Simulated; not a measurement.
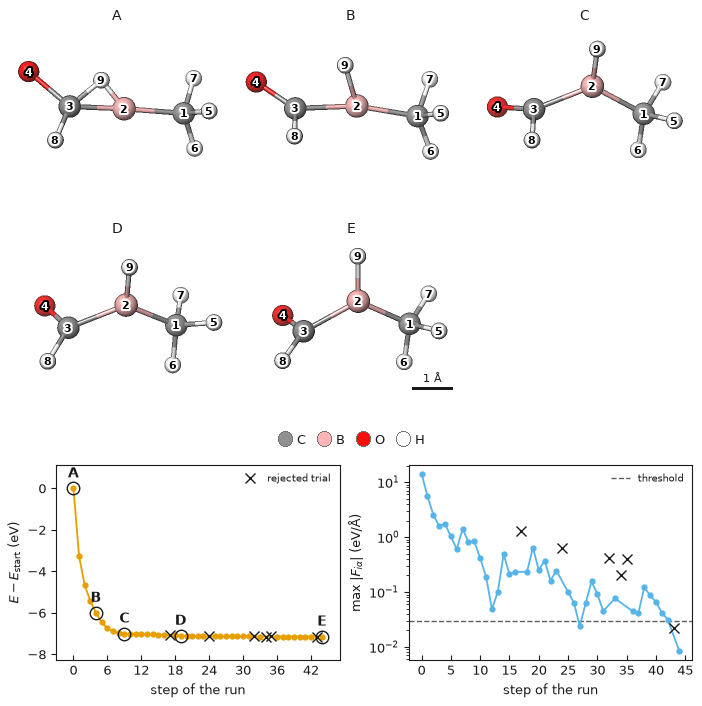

Frames of a relaxation of C2H5BO, marked on the history of the run. A ball-and-stick model, seen at a tilt.



Computed with an electronic-structure code, RKS PBE-D4/def2-SVP.

Input
```yaml
crystal:
  periodic: [false, false, false]
  atoms:
    - {symbol: C, position_ang: [0.051225, 1.509967, -0.442223]}
    - {symbol: B, position_ang: [0.014401, 0.006238, -0.189686]}
    - {symbol: C, position_ang: [-0.021120, -1.376724, -0.013648]}
    - {symbol: O, position_ang: [-0.097049, -2.224760, 1.068937]}
    - {symbol: H, position_ang: [0.984178, 1.868318, -0.883541]}
    - {symbol: H, position_ang: [-0.798496, 1.885241, -1.017628]}
    - {symbol: H, position_ang: [-0.021123, 1.976252, 0.551636]}
    - {symbol: H, position_ang: [0.021595, -1.939222, -0.948244]}
    - {symbol: H, position_ang: [0.250881, -0.507580, 0.528757]}
basis:
  gaussian: {orbitals: def2-SVP}
hamiltonian: {xc: pbe, dispersion: d4}
relax: {f_tol: 0.03, max_steps: 250}
```

Run as
```bash
dft run in.yaml --threads 2 --pin off --events-out ev --progress --plain --max-ram 4352MiB
```

Question: Describe the path.

Answer: Over 38 accepted moves (44 points after the start) the energy falls by 7.140 eV. Largest force component: 14 eV/Å at the start, 0.0083 eV/Å at the end. The line search rejected the trial steps at points 17, 24, 32, 34, 35, 43 of the run, counted from 0. The forces were under the threshold at step 27 (counted from 0), but the run went on from there. H9 moves most after the best rigid fit: 1.31 Å. By element the largest moves are H 1.31 Å, O 1.19 Å, B 0.60 Å, C 0.30 Å. Near-neighbour distances that change, for instance: C3–H9 1.060 → 2.367 Å, B2–H9 0.914 → 1.220 Å, B2–C3 1.395 → 1.562 Å, C3–O4 1.377 → 1.235 Å. Bonds break: C3–H9 (1.06 → 2.37 Å). Among the angles between lasting bonds that change: C3–B2–H9 49.5° → 116.1°, C1–B2–C3 177.7° → 122.7°, B2–C3–O4 135.3° → 102.9°. The run took 43 s on 2 threads of Intel Xeon 6975P-C (shared host). From step 0 to 4: H9 moves most (0.74 Å), energy −5.997 eV. From step 4 to 9: O4 moves most (0.85 Å), energy −0.999 eV. From step 9 to 19: O4 moves most (0.48 Å), energy −0.105 eV. From step 19 to 44: H atoms move most (0.41 Å), energy −0.039 eV.

| step | E − E(0), eV | largest force component, eV/Å | note |
| --- | --- | --- | --- |
| 0 | 0.0000 | 14.2941 |  |
| 1 | -3.2702 | 5.5824 |  |
| 2 | -4.6760 | 2.5622 |  |
| 3 | -5.4292 | 1.5812 |  |
| 4 | -5.9967 | 1.7387 |  |
| 5 | -6.4485 | 1.0277 |  |
| 6 | -6.7461 | 0.6016 |  |
| 7 | -6.8906 | 1.4031 |  |
| 8 | -6.9645 | 0.8268 |  |
| 9 | -6.9956 | 0.8347 |  |
| 10 | -7.0126 | 0.4123 |  |
| 12 | -7.0316 | 0.0489 |  |
| 14 | -7.0376 | 0.4879 |  |
| 15 | -7.0462 | 0.2107 |  |
| 17 | -7.0418 | 1.2795 | rejected |
| 19 | -7.1011 | 0.6442 |  |
| 21 | -7.1221 | 0.3743 |  |
| 23 | -7.1237 | 0.2456 |  |
| 24 | -7.0951 | 0.6318 | rejected |
| 26 | -7.1289 | 0.0635 |  |
| 28 | -7.1307 | 0.0621 |  |
| 30 | -7.1322 | 0.0917 |  |
| 31 | -7.1340 | 0.0450 |  |
| 33 | -7.1366 | 0.0764 |  |
| 35 | -7.1295 | 0.4051 | rejected |
| 37 | -7.1385 | 0.0412 |  |
| 39 | -7.1389 | 0.0866 |  |
| 40 | -7.1392 | 0.0658 |  |
| 42 | -7.1400 | 0.0315 |  |
| 44 | -7.1400 | 0.0083 |  |
